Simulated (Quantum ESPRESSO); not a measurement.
# How the atoms of HfO₂ vibrate

HfO₂ in the trigonal space group P3̄m1. The arrows show how the atoms move in two of the vibrations at the zone centre; half a period later all arrows turn round. Modes computed with PBEsol in Quantum ESPRESSO (a plane-wave cutoff of 1143 eV and 9 × 9 × 4 k-points), at the computed lattice constants.

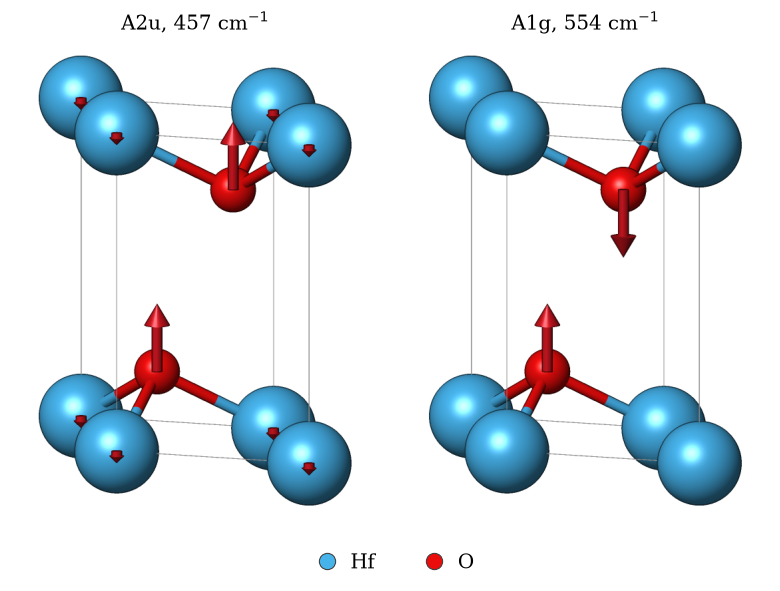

- The A2u mode at 457 cm⁻¹: O has 85 % of the kinetic energy.
- The A1g mode at 554 cm⁻¹: only O atoms move. It absorbs no infrared light.
- For polar vibrations these are the transverse frequencies; the longitudinal partner, which the crystal's own electric field lifts, lies higher.

This is a hypothetical crystal: its structure was drawn up for calculations, not measured.

Wall times in the study that this comes from, which may hold more runs than are used here (PBEsol, HfO2, 3 atoms, k-mesh 9×9×4, cutoff 84 Ry), on shared hosts:

| program | run | hardware | wall time |
| --- | --- | --- | --- |
| Quantum ESPRESSO's pw.x | SCF | 4 MPI ranks of Arm Neoverse V2 | 13 s |
| Quantum ESPRESSO's ph.x | phonons by linear response | 4 MPI ranks of Arm Neoverse V2 | 4.7 min |
| Quantum ESPRESSO's dynmat.x | zone-centre modes, IR and Raman | 1 thread of Arm Neoverse V2 | 0.47 s |

Each time is that of one step. Some steps read the files of earlier runs, which need not all be listed here.

[This study's Quantum ESPRESSO runs used version 7.5.]
